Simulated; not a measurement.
# LiHf2O2: what a guessed cell relaxes into, part 3 of 3

The task: take a trial cell of LiHf2O2 to zero force and stress.

DFT PBE, scalar-relativistic, plane waves, PAW.

### Step 4. Relaxation on the finer mesh

The end of the coarse run is made exact in the group found at a tolerance of 0.06 Å and reduced to its primitive cell.

Input file input.yaml:

```yaml
crystal:
  lattice:
    - [-1.9178057421, 1.9178057421, 5.0685547382]
    - [1.9178057421, -1.9178057421, 5.0685547382]
    - [1.9178057421, 1.9178057421, -5.0685547382]
  atoms:
    - { symbol: Li, position: [0.0, 0.0, 0.0] }
    - { symbol: Hf, position: [0.3508987526, 0.3508987526, 0.0] }
    - { symbol: Hf, position: [0.6491012474, 0.6491012474, 0.0] }
    - { symbol: O, position: [0.75, 0.25, 0.5] }
    - { symbol: O, position: [0.25, 0.75, 0.5] }
basis:
  ecutwfc: 420
kpoints:
  mp_grid: { grid: [14, 14, 14] }
hamiltonian:
  xc: pbe
scf:
  occupations: { method: gaussian, width: 0.1 }
output:
  forces: true
  stress: true
  eigenvalues: true
  write_density: true
  write_potential: true
  elf: true
  volumetric_format: npy
relax:
  adjacent_minimum: "off"
  f_tol: 0.01
  max_steps: 80
  cell: { stress_tol: 0.05 }
```

Started as:

```sh
$ dft run input.yaml --threads 1 --pin off --max-ram 2560MiB --backend cpu --events-out ev --progress --plain --runs-dir out
```

What it wrote:

```text
Warning: RAYON_NUM_THREADS=1 ignored (pool sized by the plan → 1); use --threads N
Engine: dft, aarch64-unknown-linux-gnu
Pseudopotentials: kind: paw
Pseudopotential: Li, paw, valence charge 3, recommended cutoff 420 eV (normal), Li.paw
Pseudopotential: Hf, paw, valence charge 26, recommended cutoff 420 eV (normal), Hf.paw
Pseudopotential: O, paw, valence charge 6, recommended cutoff 420 eV (normal), O.paw
Functional definition: PBE
  parameter kappa = 0.804
  parameter beta = 0.06672455060314922
  exchange = pbe_x(kappa = kappa, mu = beta*pi^2/3)
  correlation = pbe_c(beta = beta)
Crystal: 5 atoms, lattice volume = 74.568 Å³
Basis set: ecut = 420 eV, 1461 PW (Γ), exchange–correlation on 80×80×80 points (8 copies of the dense FFT grid, shifted against one another)
Bands: 41, of which v1, the nominal top of the filled ones, is band 34 counted from 1 (33 counted from 0)
Symmetry: 16 space group operations
Space group: I4/mmm (ITA 139), of the structure as read, at distance tolerance 4.2e-5 Å
k-points: 244 of 2744
Non-local potential: Li, projectors of the file, l = 0: 3, l = 1: 2, l = 2: 1
Non-local potential: Hf, projectors of the file, l = 0: 3, l = 1: 2, l = 2: 2, l = 3: 3
Non-local potential: O, projectors of the file, l = 0: 2, l = 1: 2, l = 2: 1
PAW form: soft (Blöchl's): semilocal exchange-correlation on the pseudo side does not see the compensation charge
PAW one-centre angular grid: Li, 110 points (default); XC on 64 Gauss nodes
PAW one-centre angular grid: Hf, 590 points (default); XC on 64 Gauss nodes
PAW one-centre angular grid: O, 110 points (default); XC on 64 Gauss nodes
Initial density: superposition of atomic densities (neutral atoms: chi_scale 0, normalization atom), corrected by the library's trained network
Initial wavefunctions: pseudopotential atomic-orbital guess
Functional: x = pbe(κ = 0.804, μ = 0.2195149727645171), c = pbe(β = 0.06672455060314922)
SCF iter   1: F=—  HF=-32786.194283 eV  |F-HF|=—  |Δ(HF+E_count)|=         —  Δρ=7.43e-3  dr2=5.19e-2  ethr=1.77e-3  ⟨swp⟩=5.3  Hψ=32710  notcnv=0
preconditioner: auto → Kerker (q_TF=auto, 2.680 Å⁻¹)  [metal: Δε(μ)=0.003 eV  Ē_g=17.520 eV  σ=0.100 eV  W_gap=0.02  n_scr=32 (ndim 8)  ℏωp=33.6 eV  f_vac=0.000  D(μ)=2.02/eV (n_scr^D=10)]
SCF iter   2: F=—  HF=-32786.188248 eV  |F-HF|=—  |Δ(HF+E_count)|=   6.03e-3  Δρ=4.53e-3  dr2=2.50e-2  ethr=7.75e-5  ⟨swp⟩=1.0  Hψ=11960  notcnv=0
SCF iter   3: F=—  HF=-32786.183099 eV  |F-HF|=—  |Δ(HF+E_count)|=   5.15e-3  Δρ=1.13e-3  dr2=2.30e-3  ethr=3.74e-5  ⟨swp⟩=2.7  Hψ=16721  notcnv=0
SCF iter   4: F=—  HF=-32786.182833 eV  |F-HF|=—  |Δ(HF+E_count)|=   2.67e-4  Δρ=8.95e-4  dr2=5.66e-4  ethr=3.43e-6  ⟨swp⟩=2.0  Hψ=15207  notcnv=0
SCF iter   5: F=—  HF=-32786.182511 eV  |F-HF|=—  |Δ(HF+E_count)|=   3.22e-4  Δρ=3.16e-4  dr2=1.06e-4  ethr=8.45e-7  ⟨swp⟩=2.2  Hψ=17370  notcnv=0
SCF iter   6: F=—  HF=-32786.182493 eV  |F-HF|=—  |Δ(HF+E_count)|=   1.71e-5  Δρ=2.31e-4  dr2=4.87e-5  ethr=1.57e-7  ⟨swp⟩=2.0  Hψ=15672  notcnv=0
SCF iter   7: F=—  HF=-32786.182485 eV  |F-HF|=—  |Δ(HF+E_count)|=   8.35e-6  Δρ=5.77e-5  dr2=3.23e-6  ethr=7.26e-8  ⟨swp⟩=2.0  Hψ=15302  notcnv=0  defer=16
SCF iter   8: F=—  HF=-32786.182485 eV  |F-HF|=—  |Δ(HF+E_count)|=   1.45e-7  Δρ=2.60e-5  dr2=7.45e-7  ethr=4.82e-9  ⟨swp⟩=2.1  Hψ=12142  notcnv=0  defer=24
SCF iter   9: F=-32786.182485 eV  HF=-32786.182485 eV  |F-HF|=3.55e-8  |Δ(HF+E_count)|=   1.50e-7  Δρ=6.97e-6  dr2=5.14e-8  ethr=1.49e-10  ⟨swp⟩=10.5  Hψ=72790  notcnv=0
SCF 1 converged in 9 iterations: F = -32786.182485 eV  dr2 = 5.14e-8
relax step   1: F+E_penalty+E_count = -32786.18248479 eV  Δ(F+E_penalty+E_count) = +0.000e0 eV  max|allowed force component| = 5.392e-2 eV/Å  Δτ_max = 0.0000 Å  P = -0.123 GPa  Ω = 74.568 Å³  (9 SCF iters, dr2 threshold 1.00e-7 eV, accepted)
Crystal: 5 atoms, lattice volume = 74.024 Å³
Initial density: handed on by an earlier stage of this run
Initial wavefunctions: those handed on with the density
iter 1 solved again at ethr=1.24e-5 eV; its pass at ethr=3.10e-3 eV (dr2=8.34e-3 eV) is discarded
SCF iter   1: F=—  HF=-32786.183541 eV  |F-HF|=—  |Δ(HF+E_count)|=         —  Δρ=2.22e-3  dr2=8.18e-3  ethr=1.24e-5  ⟨swp⟩=2.3  Hψ=39476  notcnv=0
preconditioner: auto → Kerker (q_TF=auto, 2.683 Å⁻¹)  [metal: Δε(μ)=0.005 eV  Ē_g=17.482 eV  σ=0.100 eV  W_gap=0.03  n_scr=32 (ndim 8)  ℏωp=33.7 eV  f_vac=0.000  D(μ)=1.87/eV (n_scr^D=10)]
SCF iter   2: F=—  HF=-32786.182362 eV  |F-HF|=—  |Δ(HF+E_count)|=   1.18e-3  Δρ=1.16e-3  dr2=2.71e-3  ethr=1.22e-5  ⟨swp⟩=1.8  Hψ=10340  notcnv=0
SCF iter   3: F=—  HF=-32786.181788 eV  |F-HF|=—  |Δ(HF+E_count)|=   5.73e-4  Δρ=6.41e-4  dr2=7.28e-4  ethr=4.04e-6  ⟨swp⟩=2.2  Hψ=12891  notcnv=0
SCF iter   4: F=—  HF=-32786.181625 eV  |F-HF|=—  |Δ(HF+E_count)|=   1.63e-4  Δρ=2.23e-4  dr2=8.07e-5  ethr=1.09e-6  ⟨swp⟩=2.0  Hψ=15499  notcnv=0
SCF iter   5: F=—  HF=-32786.181603 eV  |F-HF|=—  |Δ(HF+E_count)|=   2.21e-5  Δρ=1.27e-4  dr2=2.37e-5  ethr=1.20e-7  ⟨swp⟩=2.0  Hψ=15486  notcnv=0
SCF iter   6: F=—  HF=-32786.181595 eV  |F-HF|=—  |Δ(HF+E_count)|=   8.12e-6  Δρ=4.17e-5  dr2=2.73e-6  ethr=3.54e-8  ⟨swp⟩=2.0  Hψ=15494  notcnv=0
SCF iter   7: F=—  HF=-32786.181594 eV  |F-HF|=—  |Δ(HF+E_count)|=   4.50e-7  Δρ=1.25e-5  dr2=1.83e-7  ethr=4.07e-9  ⟨swp⟩=2.2  Hψ=12710  notcnv=0
SCF iter   8: F=-32786.181594 eV  HF=-32786.181594 eV  |F-HF|=6.46e-9  |Δ(HF+E_count)|=   6.29e-8  Δρ=4.43e-6  dr2=1.68e-8  ethr=2.71e-10  ⟨swp⟩=8.5  Hψ=65824  notcnv=0
SCF 2 converged in 8 iterations: F = -32786.181594 eV  dr2 = 1.68e-8
relax step   2: F+E_penalty+E_count = -32786.18159399 eV  Δ(F+E_penalty+E_count) = +8.908e-4 eV  max|allowed force component| = 1.770e-1 eV/Å  Δτ_max = 0.0111 Å  P = +0.536 GPa  Ω = 74.024 Å³  energy of the carried Pulay correction = +1.313e-3 eV  (8 SCF iters, dr2 threshold 1.82e-7 eV, rejected (line search))
Crystal: 5 atoms, lattice volume = 74.457 Å³
iter 1 solved again at ethr=7.99e-6 eV; its pass at ethr=3.10e-3 eV (dr2=5.35e-3 eV) is discarded
SCF iter   1: F=—  HF=-32786.184180 eV  |F-HF|=—  |Δ(HF+E_count)|=         —  Δρ=1.77e-3  dr2=5.25e-3  ethr=7.99e-6  ⟨swp⟩=2.6  Hψ=40881  notcnv=0
preconditioner: auto → Kerker (q_TF=auto, 2.681 Å⁻¹)  [metal: Δε(μ)=0.002 eV  Ē_g=17.490 eV  σ=0.100 eV  W_gap=0.01  n_scr=32 (ndim 8)  ℏωp=33.6 eV  f_vac=0.000  D(μ)=1.99/eV (n_scr^D=10)]
SCF iter   2: F=—  HF=-32786.183426 eV  |F-HF|=—  |Δ(HF+E_count)|=   7.54e-4  Δρ=9.14e-4  dr2=1.69e-3  ethr=7.83e-6  ⟨swp⟩=1.8  Hψ=10433  notcnv=0
SCF iter   3: F=—  HF=-32786.183067 eV  |F-HF|=—  |Δ(HF+E_count)|=   3.59e-4  Δρ=5.18e-4  dr2=4.72e-4  ethr=2.52e-6  ⟨swp⟩=2.1  Hψ=12301  notcnv=0
SCF iter   4: F=—  HF=-32786.182963 eV  |F-HF|=—  |Δ(HF+E_count)|=   1.04e-4  Δρ=1.71e-4  dr2=4.94e-5  ethr=7.05e-7  ⟨swp⟩=2.1  Hψ=15619  notcnv=0
SCF iter   5: F=—  HF=-32786.182949 eV  |F-HF|=—  |Δ(HF+E_count)|=   1.45e-5  Δρ=9.73e-5  dr2=1.41e-5  ethr=7.38e-8  ⟨swp⟩=2.0  Hψ=15489  notcnv=0
SCF iter   6: F=—  HF=-32786.182945 eV  |F-HF|=—  |Δ(HF+E_count)|=   3.71e-6  Δρ=3.27e-5  dr2=1.63e-6  ethr=2.11e-8  ⟨swp⟩=2.0  Hψ=15497  notcnv=0
SCF iter   7: F=—  HF=-32786.182942 eV  |F-HF|=—  |Δ(HF+E_count)|=   3.33e-6  Δρ=1.13e-5  dr2=1.54e-7  ethr=2.43e-9  ⟨swp⟩=2.2  Hψ=16994  notcnv=0
SCF iter   8: F=—  HF=-32786.182942 eV  |F-HF|=—  |Δ(HF+E_count)|=   5.30e-8  Δρ=4.05e-6  dr2=1.38e-8  ethr=2.30e-10  ⟨swp⟩=2.0  Hψ=16735  notcnv=0
SCF iter   9: F=—  HF=-32786.182942 eV  |F-HF|=—  |Δ(HF+E_count)|=  9.53e-10  Δρ=1.31e-6  dr2=2.30e-9  ethr=2.06e-11  ⟨swp⟩=2.0  Hψ=18134  notcnv=0
SCF iter  10: F=—  HF=-32786.182942 eV  |F-HF|=—  |Δ(HF+E_count)|=   1.02e-9  Δρ=4.30e-7  dr2=2.00e-10  ethr=3.43e-12  ⟨swp⟩=2.0  Hψ=17693  notcnv=0
SCF iter  11: F=—  HF=-32786.182942 eV  |F-HF|=—  |Δ(HF+E_count)|=  1.46e-11  Δρ=1.48e-7  dr2=1.79e-11  ethr=1.00e-12  ⟨swp⟩=5.8  Hψ=47644  notcnv=0
SCF iter  12: F=-32786.182942 eV  HF=-32786.182942 eV  |F-HF|=7.28e-12  |Δ(HF+E_count)|=  2.18e-11  Δρ=5.44e-8  dr2=1.80e-12  ethr=1.00e-12  ⟨swp⟩=5.3  Hψ=44134  notcnv=0
SCF 3 converged in 12 iterations: F = -32786.182942 eV  dr2 = 1.80e-12
relax step   3: F+E_penalty+E_count = -32786.18294151 eV  Δ(F+E_penalty+E_count) = -4.567e-4 eV  max|allowed force component| = 4.533e-3 eV/Å  Δτ_max = 0.0025 Å  P = +0.005 GPa  Ω = 74.457 Å³  energy of the carried Pulay correction = +2.672e-4 eV  (12 SCF iters, accepted)
Initial wavefunctions: pseudopotential atomic-orbital guess (no wavefunctions were taken with the density)
iter 1 solved again at ethr=1.16e-7 eV; its pass at ethr=3.10e-3 eV (dr2=7.80e-5 eV) is discarded
SCF iter   1: F=—  HF=-32786.182690 eV  |F-HF|=—  |Δ(HF+E_count)|=         —  Δρ=9.34e-6  dr2=1.01e-8  ethr=1.16e-7  ⟨swp⟩=3.0  Hψ=56488  notcnv=0
eigensolver tolerance schedule: the retry pair's looser diagonalisation over-reported the residual by 7719.81 of it (diagonalisation noise at 0.41 of the residual, at the tolerance the schedule requests for it); recorded, not acted on — ethr = c·dr2/N_el stays at c = 1.0e-1
preconditioner: auto → Kerker (q_TF=auto, 2.681 Å⁻¹)  [metal: Δε(μ)=0.004 eV  Ē_g=17.488 eV  σ=0.100 eV  W_gap=0.02  n_scr=32 (ndim 8)  ℏωp=33.6 eV  f_vac=0.000  D(μ)=1.96/eV (n_scr^D=10)]
SCF iter   2: F=—  HF=-32786.182690 eV  |F-HF|=—  |Δ(HF+E_count)|=   8.38e-8  Δρ=4.75e-6  dr2=4.03e-9  ethr=1.51e-11  ⟨swp⟩=3.1  Hψ=23533  notcnv=0
SCF iter   3: F=—  HF=-32786.182690 eV  |F-HF|=—  |Δ(HF+E_count)|=   2.64e-9  Δρ=2.42e-6  dr2=6.99e-10  ethr=6.02e-12  ⟨swp⟩=2.0  Hψ=15346  notcnv=0
SCF iter   4: F=—  HF=-32786.182690 eV  |F-HF|=—  |Δ(HF+E_count)|=   1.07e-9  Δρ=2.74e-7  dr2=2.37e-11  ethr=1.00e-12  ⟨swp⟩=4.6  Hψ=52114  notcnv=0
SCF iter   5: F=-32786.182690 eV  HF=-32786.182690 eV  |F-HF|=7.28e-12  |Δ(HF+E_count)|=  2.18e-11  Δρ=7.14e-8  dr2=3.64e-12  ethr=1.00e-12  ⟨swp⟩=5.3  Hψ=44218  notcnv=0
SCF 4 converged in 5 iterations: F = -32786.182690 eV  dr2 = 3.64e-12
relax step   4: F+E_penalty+E_count = -32786.18268979 eV  Δ(F+E_penalty+E_count) = +2.517e-4 eV  max|allowed force component| = 4.559e-3 eV/Å  Δτ_max = 0.0000 Å  P = -0.001 GPa  Ω = 74.457 Å³  stress off target by 2.09e-2 GPa  SCF on the basis re-selected at this cell (its energy is not comparable with the rows above)  (5 SCF iters)
basis re-selected at this cell: Δ(F+E_penalty+E_count) = +2.517e-4 eV, ΔP = -0.006 GPa vs the last step (what re-selecting the basis moved, of the pressure what is left beyond the Pulay correction that the steps carried, after the strain that the cell walked since its last selection, with what the two solves' SCF thresholds leave and, on support functions, any second-order correction that the steps lacked; it is no measure of the basis error at this ecutwfc). This SCF's stress stands 2.09e-2 GPa from its target on what of the cell is left free (relax.cell.stress_tol is 5.00e-2 GPa) and its largest allowed force component is 4.56e-3 eV/Å (relax.f_tol is 1.00e-2 eV/Å): within both
SCF converged after 5 iterations
Free energy (F): -32786.182690 eV
Harris-Foulkes:  -32786.182690 eV  (|F-HF|=7.28e-12)
Internal energy: -32786.172889 eV  (E = F + TS)
E sigma→0 (E₀):  -32786.177789 eV
Entropy (-TS):   -0.009801 eV (-1.960 meV/atom)
Fermi energy:    15.116749 eV
--- Per-component energies (eV) ---
  E_band       = -269.989271
  E_kinetic    = 1216.213294
  E_local      = -13416.613376  (includes V_loc(G=0)·N_el)
  E_nonlocal   = -2425.480384
  E_hartree    = 6160.892550
  E_xc         = -756.650046
  E_vxc        = -732.401908  (∫ρ·V_xc dr)
  E_paw        = -14190.637011  (= ΣΔE_a)
  E_vpaw       = 2766.503214  (= ΣTr[D̂ρ^β])
  E_aug_tail   = 0.004936  (compensation charges beyond the density's cutoff)
  E_ewald      = -9373.902853
  E_smearing   = -0.009801  (= −TS)
  E_closure    = 0.000000  (closes the sum)
  Σ components = -32786.182690   (vs F -32786.182690, Δ=0.00e0)
--- Forces (eV/Å), atoms counted from 1 ---
  atom   1  Li     0.00000000     0.00000000     0.00000000
  atom   2  Hf     0.00000000     0.00000000     0.00455929
  atom   3  Hf     0.00000000     0.00000000    -0.00455929
  atom   4  O      0.00000000     0.00000000     0.00000000
  atom   5  O      0.00000000     0.00000000     0.00000000
  max |Σ_I F_I| component: 2.78e-17 eV/Å
--- Stress (GPa, compression-positive) ---
       -0.012156       0.000000      -0.000000
        0.000000      -0.012156      -0.000000
        0.000000      -0.000000       0.020922
  P = ⅓ Tr σ = -0.0011 GPa (-0.011 kbar)
--- Band table (eV; the first three rows and the last of 244) ---
  k-point 0: bands = ["-48.3452", "-48.3078", "-31.0867", "-17.1623", "-17.1623", "-17.1478", "-17.0482", "-17.0482", "-16.5706", "-6.3417", "-5.7506", "1.6661", "1.6661", "1.6935", "1.6935", "1.7399", "1.7544", "1.7765", "1.7926", "1.7926", "1.8109", "1.8109", "1.8166", "1.8173", "1.8336", "6.8580", "7.0604", "7.0604", "7.8364", "9.4427", "9.4427", "11.1724", "15.3283", "15.8131", "16.5716", "16.5716", "16.8474", "17.6201", "17.9732", "18.8138", "20.0157"]
  k-point 1: bands = ["-48.3445", "-48.3081", "-31.0867", "-17.1748", "-17.1723", "-17.1589", "-17.0501", "-17.0342", "-16.5733", "-6.3001", "-5.7354", "1.6668", "1.6671", "1.6928", "1.6939", "1.7399", "1.7530", "1.7747", "1.7918", "1.7925", "1.8065", "1.8097", "1.8161", "1.8213", "1.8296", "6.9149", "7.0663", "7.1454", "7.8432", "9.1485", "9.4903", "11.3882", "15.3982", "15.6923", "16.3281", "16.6476", "16.7154", "17.5739", "18.0000", "18.8933", "19.9121"]
  k-point 2: bands = ["-48.3426", "-48.3090", "-31.0866", "-17.2247", "-17.2097", "-17.1484", "-17.0557", "-17.0109", "-16.5816", "-6.1827", "-5.6931", "1.6689", "1.6703", "1.6908", "1.6952", "1.7400", "1.7489", "1.7693", "1.7899", "1.7926", "1.8015", "1.8031", "1.8147", "1.8220", "1.8254", "6.9078", "7.2551", "7.3919", "7.8798", "8.5224", "9.6041", "11.8233", "15.3896", "15.5056", "15.7580", "16.2971", "16.8692", "17.6152", "18.0905", "19.0216", "19.5874"]
  k-point 243: bands = ["-48.3278", "-48.3252", "-31.0867", "-17.1927", "-17.1927", "-17.0169", "-17.0169", "-16.8737", "-16.8615", "-6.3030", "-5.7527", "1.6671", "1.6671", "1.6926", "1.6926", "1.7454", "1.7607", "1.7706", "1.7884", "1.7923", "1.7923", "1.8120", "1.8120", "1.8248", "1.8453", "6.6280", "7.0020", "7.0020", "7.9396", "9.5297", "9.5297", "12.3913", "14.7739", "15.5544", "16.0717", "16.5502", "16.5502", "16.5969", "17.2357", "18.1311", "19.7232"]
--- Relaxed structure (3 steps of the walk, 2 accepted, 1 SCFs on fresh bases) ---
  F+E_penalty+E_count = -32786.18268979 eV   max|allowed force component| = 4.559e-3 eV/Å   (the final SCF, on the basis selected at the relaxed cell)
  cell:  # Å, volume = 74.4572 Å³
    - [-1.9169009981275311, 1.9169009981275311, 5.065789963022401]
    - [1.9169009981275311, -1.9169009981275311, 5.065789963022401]
    - [1.9169009981275311, 1.9169009981275311, -5.065789963022401]
  atoms:
    - { symbol: Li, position: [-8.556302366149747e-21, -8.55630236614975e-21, -3.0499751676031345e-36] }
    - { symbol: Hf, position: [0.35114911728999615, 0.35114911728999615, 1.9741437757588058e-36] }
    - { symbol: Hf, position: [0.6488508827100036, 0.6488508827100036, 3.191373340228196e-36] }
    - { symbol: O, position: [0.7499999999999999, 0.25, 0.5] }
    - { symbol: O, position: [0.25, 0.7499999999999999, 0.5] }
```

Wall time 3.6 min (1 thread of Arm Neoverse V2, shared host); peak memory 0.78 GiB.

Relaxation path:

```
step  energy from step 1 (eV/cell)  largest force component (eV/Å)  pressure (GPa)  volume (Å³)
   1                        0.0000                          0.0539           -0.12        74.57
   2                        0.0009                          0.1770            0.54        74.02
   3                       -0.0005                          0.0045            0.00        74.46
   4                       -0.0002                          0.0046            0.00        74.46
```

Step 1 is the start. Step 4 repeats the geometry before it on a plane-wave basis chosen anew for that cell, so its energy need not be comparable with the rows above. Step 2 was tried and not accepted.

Lengths and angles in the start's conventional setting:

|  | before | after | change |
| --- | --- | --- | --- |
| a (Å) | 3.836 | 3.834 | 0.0 % |
| b (Å) | 3.836 | 3.834 | 0.0 % |
| c (Å) | 10.137 | 10.132 | -0.1 % |
| volume (Å³/atom) | 14.91 | 14.89 | -0.1 % |
| shortest distance (Å) | 2.174 | 2.174 | 0.0 % |
| space group (0.01 Å) | I4/mmm | I4/mmm | same |

The run keeps the 16 symmetry operations of the start, so it could not have lowered the symmetry.

The maps below are laid out on this run's own conventional cell (a, b, c = 3.834, 3.834, 10.132 Å).

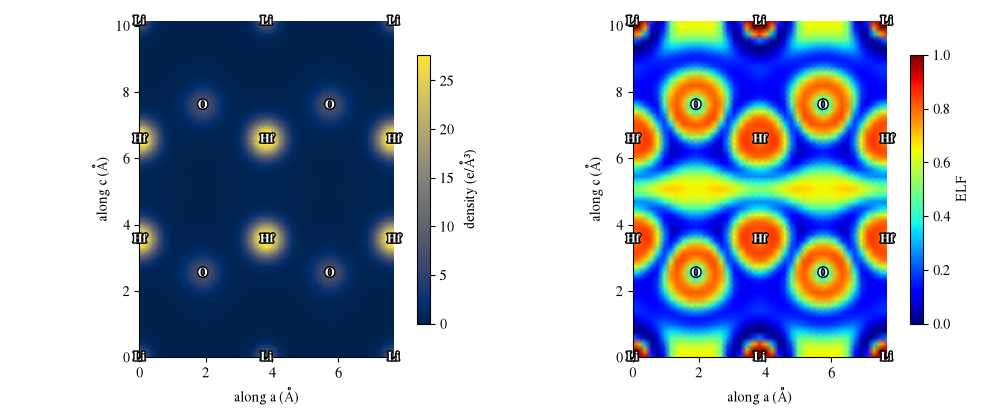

Density (left) and ELF (right) in a lattice plane of the grid's cell (edges 3.83 and 10.13 Å, at 0.000 of the third edge), which holds Li and Hf and O. Only atoms in the plane are labelled; the density scale stops at 27.64 e/Å³. Both are smooth fields of the valence electrons: close to the nuclei they are not physical.

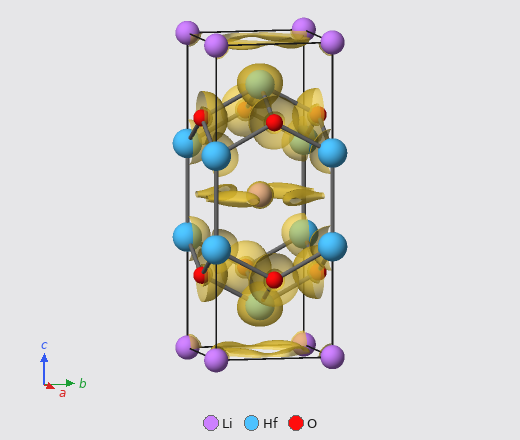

Surface of ELF = 0.68, drawn in one cell.

Outside the cores ELF peaks at 0.83 in the shell around O, 0.6 Å from O; 0.74 beside Li, off the lines to its neighbours, 1.5 Å from Li.

### Step 5. Variant: mp_grid.grid [21, 21, 21], chi_scale 0.1

Input file input.yaml:

```yaml
crystal:
  lattice:
    - [-1.9169009981, 1.9169009981, 5.065789963]
    - [1.9169009981, -1.9169009981, 5.065789963]
    - [1.9169009981, 1.9169009981, -5.065789963]
  atoms:
    - { symbol: Li, position: [0.0, 0.0, 0.0] }
    - { symbol: Hf, position: [0.3511491173, 0.3511491173, 0.0] }
    - { symbol: Hf, position: [0.6488508827, 0.6488508827, 0.0] }
    - { symbol: O, position: [0.75, 0.25, 0.5] }
    - { symbol: O, position: [0.25, 0.75, 0.5] }
basis:
  ecutwfc: 420
kpoints:
  mp_grid: { grid: [21, 21, 21] }
hamiltonian:
  xc: pbe
scf:
  occupations: { method: gaussian, width: 0.1 }
  initial_density: { chi_scale: 0.1 }
output:
  forces: true
  eigenvalues: true
  stress: true
```

Started as:

```sh
$ dft run input.yaml --threads 1 --pin off --max-ram 2560MiB --backend cpu --events-out ev --progress --plain --runs-dir out
```

What it wrote, cut to the lines that bear on the results:

```text
Warning: RAYON_NUM_THREADS=1 ignored (pool sized by the plan → 1); use --threads N
[...]
[... 5 set-up lines as earlier in the session ...]
[...]
Crystal: 5 atoms, lattice volume = 74.457 Å³
[...]
  atom   2  Hf    -0.00000000     0.00000000     0.00611819
  atom   3  Hf     0.00000000    -0.00000000    -0.00611819
  atom   4  O      0.00000000     0.00000000     0.00000000
  atom   5  O      0.00000000    -0.00000000     0.00000000
[...]
--- Stress (GPa, compression-positive) ---
       -0.022267       0.000000       0.000000
        0.000000      -0.022267       0.000000
       -0.000000      -0.000000       0.002627
  P = ⅓ Tr σ = -0.0140 GPa (-0.140 kbar)
--- Band table (eV; the first three rows and the last of 726) ---
[...]
```

It took 2.5 min on 1 thread of Arm Neoverse V2, shared host; peak memory 1.5 GiB.

```csv
run,ending,energy change,pressure (GPa),gap (eV),force (eV/Å),cycles,time
step 4,converged,0,0.0,0.00,0.00,-,3.6 min
variant,converged,+0.2 meV/atom,0.0,0.00,0.01,11,2.5 min
```

Changing the k-point mesh and start hardly moves the energy: +0.2 meV/atom.

### Step 6. What came out

This closing draws on all 3 parts. Changes of volume or cell count from the first structure of part 1.

| quantity | value |
| --- | --- |
| symmetry at the end (tolerance 0.05 Å) | space group I4/mmm (No. 139) |
| conventional cell | a = 3.834 Å, b = 3.834 Å, c = 10.132 Å, α = 90.00°, β = 90.00°, γ = 90.00° |
| volume | 14.89 Å³/atom |
| energy over the elements (uncorrected; H, N, O, F and Cl as molecules) | -1.77 eV/atom |
| gap on the mesh | none (metal) |

In words: The space group I4/mmm (No. 139) is kept, and the volume per atom grows by 7.6 % from the first guess. It lies below the elements, which doesn't yet make it stable: competing phases were not computed in this session. No finished test with a distortion of lower symmetry is shown, so the end may be a saddle point. The runs treat Hf without spin-orbit coupling. Spin polarisation is off in the runs that give these values; a magnetic solution could lie lower.
